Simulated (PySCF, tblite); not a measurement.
# C4H7BF2O: geometry, infrared bands and NMR shifts

What infrared bands and NMR shifts should C4H7BF2O (`B[C@@H]1[C@H](F)O[C@H]1CF`) show?

The runs use tblite 0.8.0 and PySCF 2.14.0, with density-fitted response routines of our own; the level of theory stands in each step. All values are computed, except where a source is named. Atoms count from 0, in the outputs and in this text.

**1. The starting structure**

15 atoms, charge 0, multiplicity 1; geometry from: force field or distance geometry start.

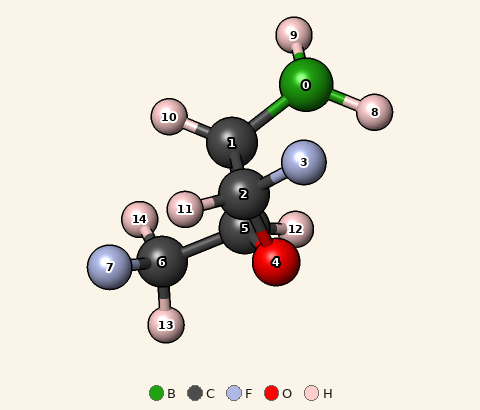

The starting geometry (boron green, carbon dark grey, fluorine light blue, oxygen red, hydrogen pink), atoms numbered; sticks join atoms by distance.

**2. Optimising the geometry with GFN2-xTB**

What the job is given:

```
{"job": {"kind": "relax", "xc": "GFN2-xTB", "basis": "xTB"}, "charge": 0, "multiplicity": 1}
B     -1.393500     0.919800    -1.217300
C     -0.308600    -0.091200    -0.719200
C     -0.800800    -1.210600     0.170300
F     -2.161000    -1.473600     0.038700
O     -0.562500    -0.494300     1.341800
C      0.234600     0.364800     0.622800
C      1.728000     0.130700     0.670600
F      1.942600    -1.216200     0.516700
H     -2.191800     1.309400    -0.434200
H     -1.078800     1.674700    -2.063100
H      0.457200    -0.384300    -1.450700
H     -0.186700    -2.123900     0.106200
H     -0.067700     1.425900     0.878600
H      2.195800     0.423300     1.632200
H      2.188700     0.753600    -0.115300
```

Run with:

```bash
$ OMP_NUM_THREADS=1 python probes_run.py task.json out
```

One launch serves the whole session: the jobs run in the order shown.

The log of the run:

```text
step      E/eV     max force
  0    -730.47833    3.288
  1    -730.68286    1.004
  2    -730.75079    0.709
  3    -730.85692    0.523
  4    -730.87924    0.331
  5    -730.89150    0.295
  6    -730.90031    0.240
  7    -730.90829    0.226
  8    -730.91523    0.272
  9    -730.92329    0.228
 10    -730.93299    0.281
 11    -730.94375    0.305
 12    -730.95287    0.254
 13    -730.95930    0.202
 14    -730.96454    0.197
 15    -730.96977    0.216
 16    -730.97467    0.217
 17    -730.97855    0.168
 18    -730.98126    0.129
 19    -730.98331    0.104
 20    -730.98533    0.129
 21    -730.98759    0.142
 22    -730.99013    0.137
 23    -730.99303    0.141
 24    -730.99637    0.159
 25    -730.99989    0.143
 26    -731.00311    0.120
 27    -731.00586    0.125
 28    -731.00844    0.121
 29    -731.01108    0.123
 30    -731.01375    0.147
 31    -731.01631    0.124
 32    -731.01874    0.124
 33    -731.02126    0.136
 34    -731.02403    0.128
 35    -731.02679    0.150
 36    -731.02856    0.236
 37    -731.03164    0.213
 38    -731.03492    0.165
 39    -731.04050    0.151
 40    -731.04390    0.140
 41    -731.04785    0.156
 42    -731.04981    0.122
 43    -731.05127    0.140
 44    -731.05283    0.097
 45    -731.05556    0.083
 46    -731.05785    0.091
 47    -731.05991    0.102
 48    -731.06133    0.094
 49    -731.06360    0.101
 50    -731.06607    0.105
 51    -731.06775    0.120
 52    -731.06859    0.146
 53    -731.07002    0.099
 54    -731.07122    0.095
 55    -731.07290    0.100
 56    -731.07532    0.103
 57    -731.07767    0.114
 58    -731.07938    0.085
 59    -731.08044    0.106
 60    -731.08159    0.119
 61    -731.08342    0.108
 62    -731.08674    0.108
 63    -731.08818    0.092
 64    -731.09006    0.096
 65    -731.09341    0.185
 66    -731.09719    0.229
 67    -731.10040    0.176
 68    -731.10160    0.139
 69    -731.10244    0.090
 70    -731.10348    0.068
 71    -731.10462    0.084
 72    -731.10608    0.117
 73    -731.10787    0.154
 74    -731.11021    0.178
 75    -731.11305    0.159
 76    -731.11566    0.099
 77    -731.11697    0.128
 78    -731.11713    0.338
 79    -731.11951    0.110
 80    -731.12040    0.077
 81    -731.12156    0.064
 82    -731.12207    0.049
 83    -731.12248    0.044
 84    -731.12281    0.047
 85    -731.12306    0.043
 86    -731.12322    0.029
 87    -731.12333    0.021
 88    -731.12342    0.021
 89    -731.12352    0.026
 90    -731.12368    0.042
 91    -731.12395    0.060
 92    -731.12437    0.064
 93    -731.12480    0.045
 94    -731.12501    0.032
 95    -731.12510    0.029
 96    -731.12518    0.026
 97    -731.12529    0.031
 98    -731.12542    0.035
 99    -731.12553    0.026
100    -731.12559    0.020
101    -731.12565    0.018
102    -731.12572    0.019
103    -731.12581    0.022
104    -731.12591    0.025
105    -731.12603    0.023
106    -731.12616    0.026
107    -731.12631    0.032
108    -731.12644    0.026
109    -731.12650    0.014
110    -731.12653    0.009
```

Hardware: 1 thread of Arm Neoverse V2, shared host.

The steps of the relaxation: (not every step is listed)

```csv
step,energy from step 0 (eV),largest force (eV/Å)
0,0.0000,3.2879
1,-0.2045,1.0039
2,-0.2725,0.7088
3,-0.3786,0.5232
4,-0.4009,0.3310
5,-0.4132,0.2952
6,-0.4220,0.2400
7,-0.4300,0.2259
8,-0.4369,0.2723
17,-0.5002,0.1684
26,-0.5248,0.1204
35,-0.5485,0.1495
44,-0.5745,0.0966
53,-0.5917,0.0995
62,-0.6084,0.1081
71,-0.6263,0.0838
80,-0.6421,0.0773
89,-0.6452,0.0262
98,-0.6471,0.0350
105,-0.6477,0.0235
106,-0.6478,0.0264
107,-0.6480,0.0324
108,-0.6481,0.0264
109,-0.6482,0.0137
110,-0.6482,0.0090
```

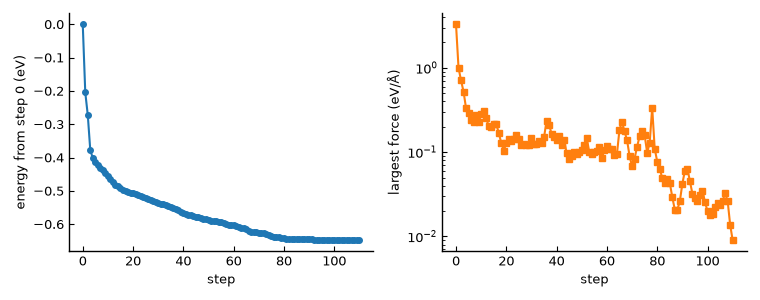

Energy and largest force along the relaxation.

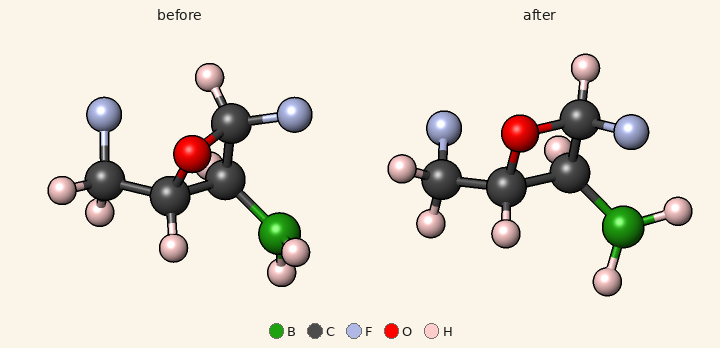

Before and after, at one scale.

Distances of close pairs at the start and the end, largest changes first:

```csv
bond,before (Å),after (Å),change (Å)
O4–C5,1.375,1.438,+0.063
C5–H12,1.133,1.096,-0.037
C1–C5,1.518,1.545,+0.027
C1–C2,1.512,1.539,+0.027
C2–F3,1.392,1.373,-0.019
B0–H8,1.184,1.165,-0.019
C6–H13,1.109,1.094,-0.015
B0–H9,1.177,1.167,-0.009
```

The end geometry stands in the next job.

**3. Harmonic vibrations with GFN2-xTB**

What the job is given:

```
{"job": {"kind": "ir", "xc": "GFN2-xTB", "basis": "xTB"}, "charge": 0, "multiplicity": 1}
B     -1.325338     0.909698    -1.359500
C     -0.403477    -0.094741    -0.587980
C     -1.012676    -1.157369     0.343410
F     -2.343613    -0.955550     0.611729
O     -0.219221    -0.756346     1.417831
C      0.373111     0.325573     0.679295
C      1.891853     0.249981     0.627208
F      2.309276    -0.824715    -0.117151
H     -2.245937     0.500425    -1.945312
H     -1.062229     2.046786    -1.358471
H      0.264754    -0.573809    -1.310424
H     -0.916896    -2.220186     0.091148
H      0.082019     1.292686     1.104614
H      2.301014     0.121423     1.633283
H      2.302945     1.144134     0.148407
```

The log of the run:

```text
mode    cm-1     km/mol
  1      53.5      3.77
  2      98.5      9.45
  3     140.5      2.80
  4     175.6      1.56
  5     221.8      1.51
  6     242.0      1.15
  7     296.7      2.71
  8     471.3     16.04
  9     480.6      8.26
 10     646.1      6.90
 11     719.2     11.88
 12     766.1     20.21
 13     832.6     34.29
 14     842.1     43.80
 15     901.9     51.38
 16     930.8    138.45
 17     980.3     48.46
 18    1042.8    118.86
 19    1055.3     69.65
 20    1078.8     53.30
 21    1084.3     28.60
 22    1133.8     36.15
 23    1140.9     21.85
 24    1160.0     39.15
 25    1190.7     61.41
 26    1204.3      8.57
 27    1220.8      8.56
 28    1258.4     57.01
 29    1296.4     14.84
 30    1300.5     16.16
 31    1318.7     12.59
 32    1413.3      2.92
 33    2664.1     66.91
 34    2715.3     85.95
 35    2913.6     71.67
 36    2914.9      7.03
 37    2942.2      9.76
 38    2957.6     27.88
 39    2969.9     13.77
```

The strongest bands and the atoms that carry them (share of the mass-weighted mode):

```csv
cm⁻¹,km/mol,atoms
931,138.4,"H10 17 %, C6 11 %"
1043,118.9,"C2 19 %, C5 18 %, C6 16 %, O4 13 %"
1055,69.7,"C2 25 %, O4 21 %, H11 17 %, H12 16 %"
1191,61.4,"H12 20 %, H8 13 %, C1 12 %, H10 11 %"
1258,57.0,"H12 42 %, C1 19 %, C5 17 %"
2664,66.9,"H9 66 %, H8 30 %"
2715,86.0,"H8 62 %, H9 27 %, B0 11 %"
2914,71.7,"H11 77 %, H12 14 %"
```

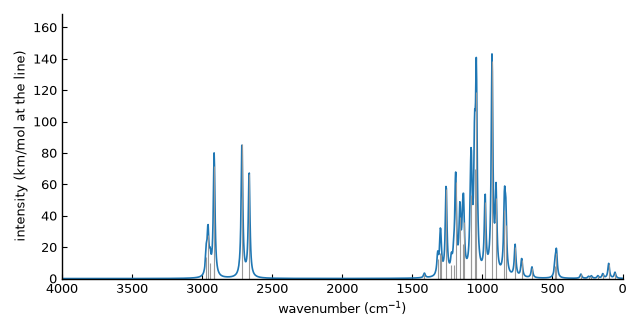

The infrared spectrum from these modes, unscaled. Lines are broadened to a width of 14 cm⁻¹ (Lorentzian).

**4. Nuclear shieldings: PBE0/pcSseg-1**

Same as in step 3 but for these lines:

```diff
@@ -1,2 +1,2 @@
-{"job": {"kind": "ir", "xc": "GFN2-xTB", "basis": "xTB"}, "charge": 0, "multiplicity": 1}
+{"job": {"kind": "nmr", "xc": "PBE0", "basis": "pcSseg-1"}, "charge": 0, "multiplicity": 1}
 B     -1.325338     0.909698    -1.359500
```

Level: GIAO PBE0/pcSseg-1 NMR shielding, non-relativistic, gas phase.

The log of the run:

```text
coarse grid: 13032 points
cycle   1  E = -455.6109728726  dE =  1.081e+00  |g| = 8.267e-01  |ddm| = 3.323e+00
cycle   2  E = -455.4855021272  dE =  1.255e-01  |g| = 1.222e+00  |ddm| = 1.318e+00
cycle   3  E = -455.7271177944  dE = -2.416e-01  |g| = 8.170e-02  |ddm| = 8.199e-01
cycle   4  E = -455.7280286250  dE = -9.108e-04  |g| = 4.866e-02  |ddm| = 8.771e-02
cycle   5  E = -455.7284648515  dE = -4.362e-04  |g| = 9.783e-03  |ddm| = 3.823e-02
cycle   6  E = -455.7284778916  dE = -1.304e-05  |g| = 4.119e-03  |ddm| = 9.333e-03
cycle   7  E = -455.7284812589  dE = -3.367e-06  |g| = 4.210e-04  |ddm| = 3.328e-03
final grid: 128064 points
cycle   8  E = -455.8008484230  dE = -4.820e-05  |g| = 1.198e-02  |ddm| = 2.807e-02
cycle   9  E = -455.8008164622  dE =  3.196e-05  |g| = 1.823e-02  |ddm| = 1.891e-02
cycle  10  E = -455.8008756480  dE = -5.919e-05  |g| = 1.199e-03  |ddm| = 1.139e-02
cycle  11  E = -455.8008759463  dE = -2.983e-07  |g| = 3.592e-04  |ddm| = 1.250e-03
cycle  12  E = -455.8008759663  dE = -2.001e-08  |g| = 1.415e-04  |ddm| = 3.378e-04
cycle  13  E = -455.8008759694  dE = -3.076e-09  |g| = 2.651e-05  |ddm| = 1.030e-04
cycle  14  E = -455.8008759695  dE = -1.148e-10  |g| = 6.338e-06  |ddm| = 2.471e-05
converged SCF energy = -455.8008759695

GIAO shielding tensors (ppm)
atom      isotropic    diamagn.    paramagn.     s11        s22        s33       span
  0 B       11.537     190.531    -178.994    -62.617    -34.486    131.713    194.330
  1 C      136.790     253.428    -116.639    113.239    135.660    161.470     48.231
  2 C       66.572     243.387    -176.815     44.576     70.587     84.552     39.976
  3 F      294.853     471.900    -177.046    207.836    325.788    350.936    143.101
  4 O      211.477     399.526    -188.049    130.739    229.620    274.072    143.332
  5 C       99.063     249.013    -149.950     77.091     84.235    135.864     58.773
  6 C      100.929     240.669    -139.740     70.965     85.355    146.466     75.500
  7 F      433.545     474.412     -40.867    406.659    427.733    466.242     59.584
  8 H       23.548      29.003      -5.455     15.274     26.865     28.503     13.229
  9 H       23.671      29.456      -5.785     15.333     27.311     28.369     13.035
 10 H       28.175      31.083      -2.908     24.769     29.828     29.929      5.159
 11 H       25.238      29.019      -3.782     20.742     26.756     28.215      7.473
 12 H       26.520      31.661      -5.142     23.342     26.342     29.874      6.532
 13 H       26.472      27.354      -0.883     22.324     26.013     31.077      8.753
 14 H       27.013      28.478      -1.466     22.499     26.566     31.972      9.473
```

It took 26 s on 1 thread of Arm Neoverse V2, shared host; peak memory 0.76 GiB.

The references, computed at this level on geometries of the same kind, shield at (ppm): 1H TMS 31.72, 13C TMS 186.9, 19F CFCl3 170.9, 17O H2O 336.1, 11B BF3·OEt2 100.1. Their shielding less the atom's gives the shift. The references are single molecules in the gas phase, so shifts against H2O, NH3, PH3, H3PO4 or CFCl3 are not on the usual liquid scales and can be off by tens of ppm. Atoms listed in one row are averaged.

```csv
atoms,environment,σ (ppm),δ (ppm),δ scaled to CDCl3
C2,sp3 CH bonded to F and O,66.6,120.4,115.5
C5,sp3 CH bonded to O,99.1,87.9,83.8
C6,sp3 CH2 bonded to F,100.9,86.0,82.0
C1,sp3 CH bonded to B,136.8,50.1,47.0
"H8, H9",hydrogen on a boron bonded to C,23.61,8.11,–
H11,hydrogen on an sp3 CH bonded to F and O,25.24,6.48,6.21
H13,hydrogen on an sp3 CH2 bonded to F,26.47,5.25,5.05
H12,hydrogen on an sp3 CH bonded to O,26.52,5.20,5.01
H14,hydrogen on an sp3 CH2 bonded to F,27.01,4.70,4.54
H10,hydrogen on an sp3 CH bonded to B,28.18,3.54,3.44
B0,"boron bonded to C, 2 H",11.5,88.5,–
F3,fluorine on an sp3 carbon,294.9,-123.9,–
F7,fluorine on an sp3 carbon,433.5,-262.6,–
O4,ether oxygen,211.5,124.6,–
```

The scaled column applies a straight-line fit of computed shieldings to shifts measured in CDCl3, and one for carbons that bear F (root-mean-square error 0.16 ppm for H, 1.9 ppm for C).

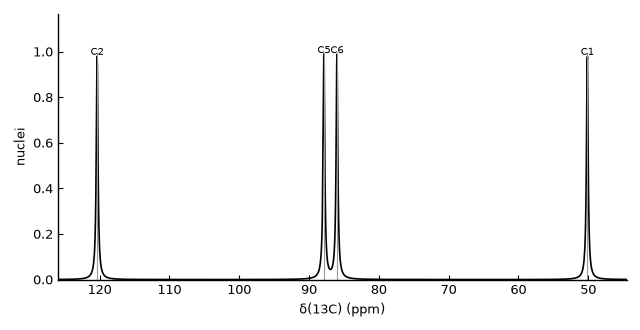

13C lines at the computed shifts, without couplings. Lines are broadened to a width of 0.28 ppm (Lorentzian).

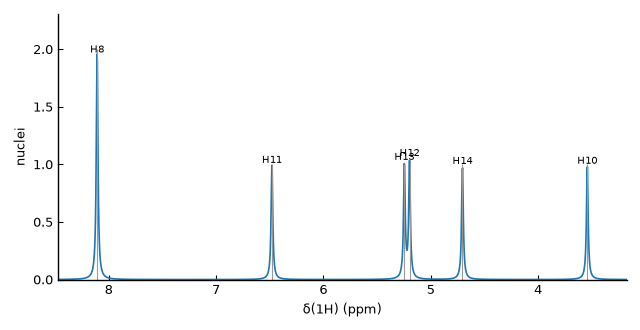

1H lines at the computed shifts, without couplings. Lines are broadened to a width of 0.02 ppm (Lorentzian).

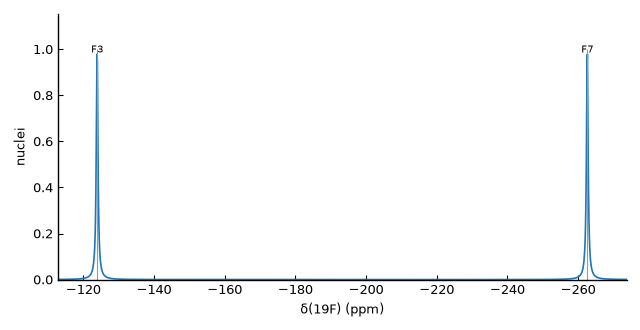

19F lines at the computed shifts, without couplings. Lines are broadened to a width of 0.55 ppm (Lorentzian).

Charges from the same density, by scheme (e):

```csv
atoms,Mulliken,IAO,Hirshfeld,ESP fit
B0,0.27,0.08,0.17,0.49
C1,-0.53,-0.31,-0.12,-0.34
C2,0.51,0.37,0.13,0.42
F3,-0.32,-0.32,-0.12,-0.25
O4,-0.47,-0.41,-0.16,-0.41
C5,0.01,0.08,0.04,0.31
C6,0.24,0.03,0.02,-0.15
F7,-0.34,-0.33,-0.11,-0.18
```

IAO charges:

B0 0.08; C1 -0.31; C2 0.37; F3 -0.32; O4 -0.41; C5 0.08; C6 0.03; F7 -0.33; H8 0.02; H9 0.01; H10 0.19; H11 0.14; H12 0.14; H13 0.16; H14 0.14

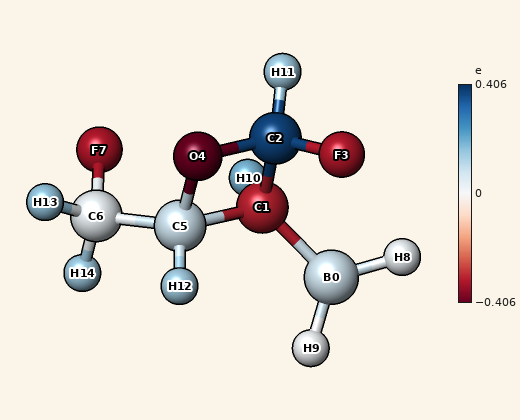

IAO charges, as colours on the atoms.

Mayer bond orders: B0–C1 0.92, C1–C2 1.01, C2–F3 0.93, C2–O4 1.01, O4–C5 0.90, C5–C6 1.01, C6–F7 0.89, C5–C1 0.99.

Ring of atoms C1, C2, O4, C5: NICS(0) -2.8, NICS(1) 0.0, NICS(1)zz 3.5 ppm (means of both faces).

**5. What came out**

| quantity | value |
| --- | --- |
| strongest single infrared mode (GFN2-xTB) | 931 cm⁻¹, 138 km/mol |
| zero-point energy (GFN2-xTB) | 66.9 kcal/mol |
| 13C shifts against TMS (PBE0/pcSseg-1) | 120.4, 87.9, 86.0, 50.1 ppm |
| 1H shifts against TMS (PBE0/pcSseg-1, means over atoms taken as alike) | 8.11, 6.48, 5.25, 5.20, 4.70, 3.54 ppm |
| 11B shifts against BF3·OEt2 (PBE0/pcSseg-1) | 88.5 ppm |
| 19F shifts against CFCl3 (PBE0/pcSseg-1) | -123.9, -262.6 ppm |
| 17O shifts against H2O (PBE0/pcSseg-1) | 124.6 ppm |

In words: Over 110 steps the energy fell by 0.648 eV; of the close pairs, O4–C5 changed most, 1.375 to 1.438 Å. No mode is imaginary among the 39: a minimum at this level. The strongest single mode, at 931 cm⁻¹, is spread over many atoms; the largest shares are those of H10, C6. Unscaled tight-binding wavenumbers are off by several per cent, some by more. Its intensities can rank the bands wrongly. At PBE0/pcSseg-1: Shielding is most anisotropic at B0 (span 194 ppm, paramagnetic term -179 ppm).
